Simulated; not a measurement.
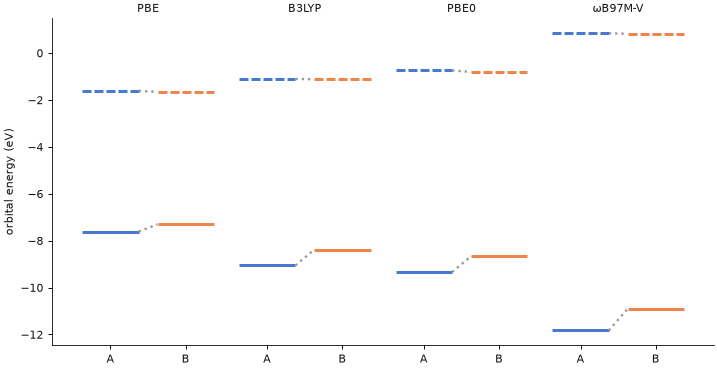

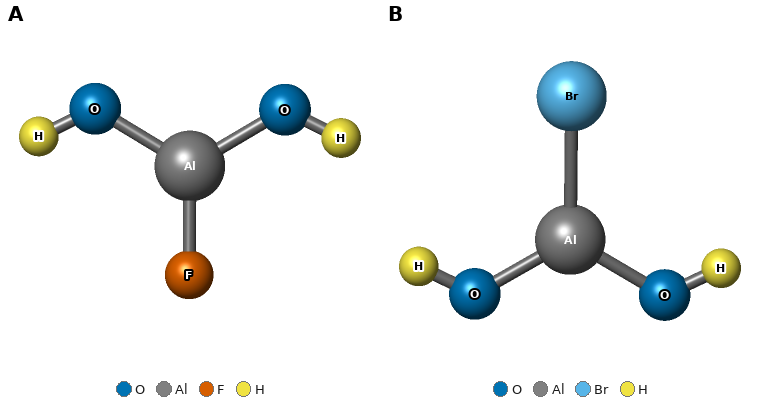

One change: A, AlH₂O₂F (SMILES [OH][Al]([OH])[F]), becomes B, AlH₂O₂Br (SMILES [OH][Al]([OH])[Br]). F on Al is replaced by Br. HOMO (solid) and LUMO (dashed) computed in def2-TZVPP at PBE0-D4/def2-TZVP geometries, both minima by their frequencies, gas phase. Empty levels above zero depend strongly on the basis.

Question: What does the change do to HOMO and LUMO?

Answer: PBE: the HOMO rises by 0.31 eV, the LUMO falls by 0.04 eV, and the separation goes from 6.00 to 5.65 eV. B3LYP: the HOMO rises by 0.67 eV, the LUMO hardly moves, and the separation goes from 7.95 to 7.27 eV. PBE0: the HOMO rises by 0.66 eV, the LUMO falls by 0.06 eV, and the separation goes from 8.59 to 7.87 eV. ωB97M-V: the HOMO rises by 0.92 eV, the LUMO falls by 0.02 eV, and the separation goes from 12.67 to 11.73 eV.

Question: Do the functionals agree on the effect?

Answer: They agree on the direction for both levels; the HOMO shift lies between 0.31 and 0.92 eV and the LUMO shift between −0.06 and −0.01 eV, while the separations themselves differ by up to 6.7 eV between functionals.
